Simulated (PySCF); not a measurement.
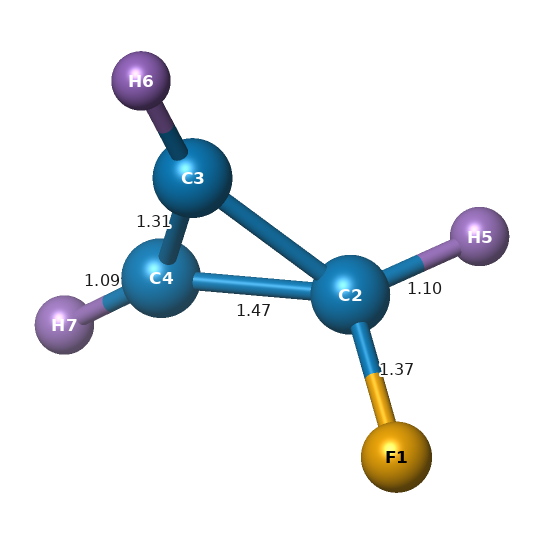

Bond lengths are marked in Å; every bond is drawn as one stick. Computed geometry: PBE0-D3(BJ)/def2-SVP optimisation. No frequency run is at hand to confirm it as a minimum.

Q: Which of the marked bonds are single, double, triple or aromatic?

A: F1–C2 single; C2–C4 single; C2–H5 single; C3–C4 double; C4–H7 single.

Q: Give the structure as SMILES.

A: FC1C=C1

Time and hardware: the PBE0-D3(BJ)/def2-SVP geometry optimisation behind this (7 atoms in its input) took 12 s (wall time) on one thread of Arm Neoverse V1, with a peak memory of 0.31 GiB. The host was shared, so the time is rough.
